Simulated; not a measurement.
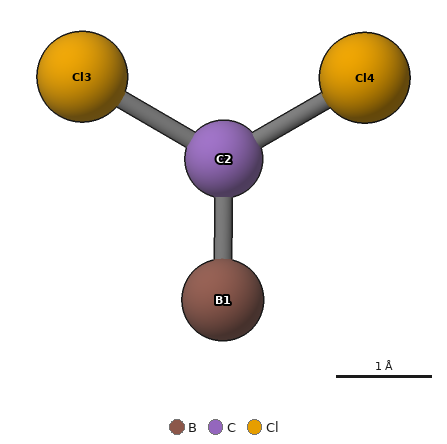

*The structure as given in the input (ball-and-stick view, seen on its broad side; atoms are numbered from 1 in the order of the input).*

Geometry relaxation of CBCl₂

CBCl₂, multiplicity 2, SMILES [B]=C(Cl)Cl, computed with UKS PBE-D4/def2-TZVP.

Figures and captions count atoms from 1; the log counts them from 0 in places.

### The program's output
```
The last accepted step is kept in [file] (removed where the run ends without a failure and the disk answers)
Engine: dft, aarch64-unknown-linux-gnu
Functional definition: PBE
  parameter kappa = 0.804
  parameter beta = 0.06672455060314922
  exchange = pbe_x(kappa = kappa, mu = beta*pi^2/3)
  correlation = pbe_c(beta = beta)
861 factors; their error is unknown
mean field evaluation 1: about -26736.0192 eV, gradient 3.5e1 eV
mean field evaluation 2: about -26714.8811 eV, gradient 6.7e1 eV
mean field evaluation 4: about -26741.8546 eV, gradient 1.0e1 eV
mean field evaluation 8: about -26742.7128 eV, gradient 3.1e-1 eV
mean field evaluation 16: about -26742.7069 eV, gradient 3.5e-3 eV
mean field evaluation 32: about -26741.8320 eV, gradient 4.7e0 eV
mean field -26742.70685982 eV, -982.7763502406 hartree, gradient 1.4e-5 eV, S^2 0.769016; 6 other end points of the search recorded, 0 dependent functions left out
the calculation of the forces begins
reference -26742.70689400 eV, -982.7763514968 hartree; 23, 22 occupied and 113, 114 virtual orbitals, 861 factors
relax step   1: F+E_penalty+E_count = -26742.83524875 eV  Δ(F+E_penalty+E_count) = +0.000e0 eV  max|allowed force component| = 2.243e-1 eV/Å  Δτ_max = 0.0000 Å  (197 SCF iters, accepted)
these checks for a lower state are left out or cut short: starts, cluster_reference, orbital_swaps, neighbouring_geometries, increment
861 factors; their error is unknown
mean field evaluation 64: about -26742.3878 eV, gradient 1.6e-2 eV
mean field -26742.69999962 eV, -982.7760981327 hartree, gradient 1.7e-5 eV, S^2 0.769814; 1 other end points of the search recorded, 0 dependent functions left out
the calculation of the forces begins
reference -26742.70003379 eV, -982.7760993886 hartree; 23, 22 occupied and 113, 114 virtual orbitals, 861 factors
relax step   2: F+E_penalty+E_count = -26742.82879428 eV  Δ(F+E_penalty+E_count) = +6.454e-3 eV  max|allowed force component| = 2.499e-1 eV/Å  Δτ_max = 0.0535 Å  (83 SCF iters, rejected (line search))
these checks for a lower state are left out or cut short: starts, cluster_reference, orbital_swaps, neighbouring_geometries, increment
861 factors; their error is unknown
mean field -26742.70887917 eV, -982.7764244503 hartree, gradient 2.1e-5 eV, S^2 0.769082; 1 other end points of the search recorded, 0 dependent functions left out
the calculation of the forces begins
reference -26742.70891333 eV, -982.7764257055 hartree; 23, 22 occupied and 113, 114 virtual orbitals, 861 factors
relax step   3: F+E_penalty+E_count = -26742.83747868 eV  Δ(F+E_penalty+E_count) = -2.230e-3 eV  max|allowed force component| = 1.082e-1 eV/Å  Δτ_max = 0.0128 Å  (108 SCF iters, accepted)
these checks for a lower state are left out or cut short: starts, cluster_reference, orbital_swaps, neighbouring_geometries, increment
861 factors; their error is unknown
mean field evaluation 96: about -26742.4711 eV, gradient 9.6e-6 eV
mean field -26742.70949600 eV, -982.7764471184 hartree, gradient 1.6e-5 eV, S^2 0.769009; 1 other end points of the search recorded, 0 dependent functions left out
the calculation of the forces begins
reference -26742.70953015 eV, -982.7764483733 hartree; 23, 22 occupied and 113, 114 virtual orbitals, 861 factors
relax step   4: F+E_penalty+E_count = -26742.83819286 eV  Δ(F+E_penalty+E_count) = -7.142e-4 eV  max|allowed force component| = 3.183e-2 eV/Å  Δτ_max = 0.0033 Å  (96 SCF iters, accepted)
these checks for a lower state are left out or cut short: starts, cluster_reference, orbital_swaps, neighbouring_geometries, increment
861 factors; their error is unknown
mean field -26742.70960727 eV, -982.7764512075 hartree, gradient 1.5e-5 eV, S^2 0.768861; 1 other end points of the search recorded, 0 dependent functions left out
the calculation of the forces begins
reference -26742.70964141 eV, -982.7764524623 hartree; 23, 22 occupied and 113, 114 virtual orbitals, 861 factors
relax step   5: F+E_penalty+E_count = -26742.83833893 eV  Δ(F+E_penalty+E_count) = -1.461e-4 eV  max|allowed force component| = 2.815e-2 eV/Å  Δτ_max = 0.0043 Å  (108 SCF iters, accepted)
these checks for a lower state are left out or cut short: starts, cluster_reference, orbital_swaps, neighbouring_geometries, increment
861 factors; their error is unknown
mean field -26742.70962691 eV, -982.7764519294 hartree, gradient 2.1e-5 eV, S^2 0.768705; 1 other end points of the search recorded, 0 dependent functions left out
the calculation of the forces begins
reference -26742.70966106 eV, -982.7764531842 hartree; 23, 22 occupied and 113, 114 virtual orbitals, 861 factors
relax step   6: F+E_penalty+E_count = -26742.83836144 eV  Δ(F+E_penalty+E_count) = -2.251e-5 eV  max|allowed force component| = 2.063e-2 eV/Å  Δτ_max = 0.0007 Å  (78 SCF iters, accepted)
these checks for a lower state are left out or cut short: starts, cluster_reference, orbital_swaps, neighbouring_geometries, increment
861 factors; their error is unknown
mean field evaluation 128: about -26742.7096 eV, gradient 1.2e-5 eV
mean field -26742.70964056 eV, -982.7764524309 hartree, gradient 1.2e-5 eV, S^2 0.768410; 1 other end points of the search recorded, 0 dependent functions left out
the calculation of the forces begins
reference -26742.70967470 eV, -982.7764536857 hartree; 23, 22 occupied and 113, 114 virtual orbitals, 861 factors
relax step   7: F+E_penalty+E_count = -26742.83837943 eV  Δ(F+E_penalty+E_count) = -1.799e-5 eV  max|allowed force component| = 7.728e-4 eV/Å  Δτ_max = 0.0010 Å  (94 SCF iters, accepted)
861 factors; their error is unknown
mean field evaluation 160: about -26742.7096 eV, gradient 1.8e-4 eV
```

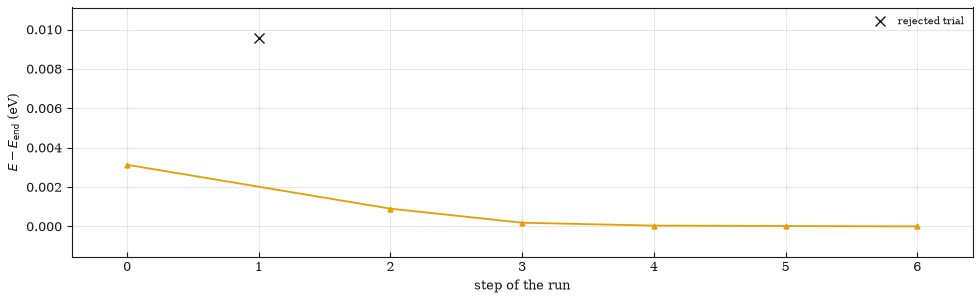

*Progress of the relaxation, step by step (the first geometry is step 0 here and step 1 in the log).*

The largest moves after the best rigid fit, 0.010 Å, are those of Cl3 and Cl4. Largest moves by element: Cl 0.010 Å, B 0.006 Å, C 0.004 Å. Distances before and after: C2–Cl3 1.729 → 1.719 Å, B1–C2 1.487 → 1.482 Å. After 6 geometry steps the energy has fallen by 0.003 eV. Largest force component: 0.22 eV/Å at the start, 0.00077 eV/Å at the end. The line search rejected the trial step at point 1 (counted from 0) and went back. (Atoms are counted from 1 in the order of the input.)

```
mean field -26742.70964056 eV, -982.7764524309 hartree, gradient 1.1e-5 eV, S^2 0.768410; 8 other end points of the search recorded, 0 dependent functions left out
the calculation of the forces begins
reference -26742.70967470 eV, -982.7764536857 hartree; 23, 22 occupied and 113, 114 virtual orbitals, 861 factors
Total energy: -26742.83841358 eV, -982.7811847520 hartree
Atom 0 at    -0.785691     0.321386     1.120940 Å, force    -0.000110     0.000084    -0.000754 eV/Å
Atom 1 at     0.115075     0.071744    -0.029189 Å, force     0.000773    -0.000227     0.000446 eV/Å
Atom 2 at     1.264672    -1.202040     0.068069 Å, force    -0.000056    -0.000116     0.000166 eV/Å
Atom 3 at    -0.315955     0.674150    -1.579792 Å, force    -0.000607     0.000258     0.000141 eV/Å
Dipole moment:     0.185941     0.015962    -0.160702 e Å
```

### Trajectory as extended XYZ (Å, eV, eV/Å), 7 frames, from step=1 to step=7
```
4
Properties=species:S:1:pos:R:3:forces:R:3 step=1 energy=-26742.83525
B    -0.7878    0.3241    1.1263    0.0649  -0.0388  -0.1078
C     0.1117    0.0689   -0.0294    0.0595  -0.0236  -0.0824
Cl    1.2725   -1.2080    0.0709   -0.1857   0.1780  -0.0341
Cl   -0.3183    0.6803   -1.5878    0.0613  -0.1156   0.2243
4
Properties=species:S:1:pos:R:3:forces:R:3 step=2 energy=-26742.82879 accepted=F
B    -0.7957    0.3074    1.1147    0.0259   0.0822   0.0678
C     0.1460    0.1082   -0.0175   -0.1016  -0.2499  -0.1856
Cl    1.2537   -1.2126    0.0649    0.0114   0.1154   0.0310
Cl   -0.3259    0.6623   -1.5820    0.0644   0.0523   0.0868
4
Properties=species:S:1:pos:R:3:forces:R:3 step=3 energy=-26742.83748
B    -0.7892    0.3197    1.1226    0.0441  -0.0016  -0.0453
C     0.1203    0.0781   -0.0271   -0.0093  -0.0578  -0.0552
Cl    1.2657   -1.2067    0.0682   -0.0726   0.0954  -0.0077
Cl   -0.3187    0.6740   -1.5837    0.0378  -0.0360   0.1082
4
Properties=species:S:1:pos:R:3:forces:R:3 step=4 energy=-26742.83819
B    -0.7880    0.3204    1.1221    0.0309  -0.0009  -0.0318
C     0.1186    0.0756   -0.0283   -0.0256  -0.0227   0.0006
Cl    1.2643   -1.2038    0.0674   -0.0167   0.0285   0.0008
Cl   -0.3169    0.6731   -1.5812    0.0113  -0.0050   0.0305
4
Properties=species:S:1:pos:R:3:forces:R:3 step=5 energy=-26742.83834
B    -0.7867    0.3214    1.1221    0.0210  -0.0050  -0.0269
C     0.1160    0.0724   -0.0294   -0.0221   0.0046   0.0282
Cl    1.2645   -1.2021    0.0674    0.0033  -0.0030   0.0020
Cl   -0.3157    0.6735   -1.5800   -0.0023   0.0034  -0.0032
4
Properties=species:S:1:pos:R:3:forces:R:3 step=6 energy=-26742.83836
B    -0.7863    0.3215    1.1217    0.0137  -0.0039  -0.0187
C     0.1155    0.0719   -0.0294   -0.0139   0.0050   0.0206
Cl    1.2646   -1.2020    0.0676    0.0025  -0.0033   0.0013
Cl   -0.3157    0.6738   -1.5799   -0.0024   0.0022  -0.0033
4
Properties=species:S:1:pos:R:3:forces:R:3 step=7 energy=-26742.83838
B    -0.7857    0.3214    1.1209   -0.0001   0.0001  -0.0008
C     0.1151    0.0717   -0.0292    0.0008  -0.0002   0.0004
Cl    1.2647   -1.2020    0.0681   -0.0001  -0.0001   0.0002
Cl   -0.3160    0.6742   -1.5798   -0.0006   0.0003   0.0001
```

This output came from the following input.

### Input file
```yaml
crystal:
  periodic: [false, false, false]
  atoms:
    - { symbol: B, position_ang: [-0.787845, 0.324079, 1.126303] }
    - { symbol: C, position_ang: [0.111717, 0.068902, -0.029355] }
    - { symbol: Cl, position_ang: [1.272508, -1.208034, 0.070873] }
    - { symbol: Cl, position_ang: [-0.31828, 0.680293, -1.587792] }
magnetization:
  spin_polarized: true
  initial_magnetization: 1
basis:
  gaussian: { orbitals: def2-TZVP }
hamiltonian:
  xc: pbe
  dispersion: d4
output:
  forces: true
relax:
  f_tol: 0.003
  max_steps: 120
```

Launched with:
```bash
dft run input.yaml --threads 1 --pin off --max-ram 2560MiB --backend cpu --events-out ev --progress --plain --runs-dir out
```

### Summary

- outcome: converged
- total energy: −26742.8384 eV
- mean-field energy: −26742.7097 eV
- ⟨S²⟩: 0.768
- largest force (length of the vector) at the end: 0.001 eV/Å
- hardware: 1 thread of Arm Neoverse N1, 98 GiB of memory available, shared host
- wall time: 2.6 min
- peak memory: 0.27 GiB
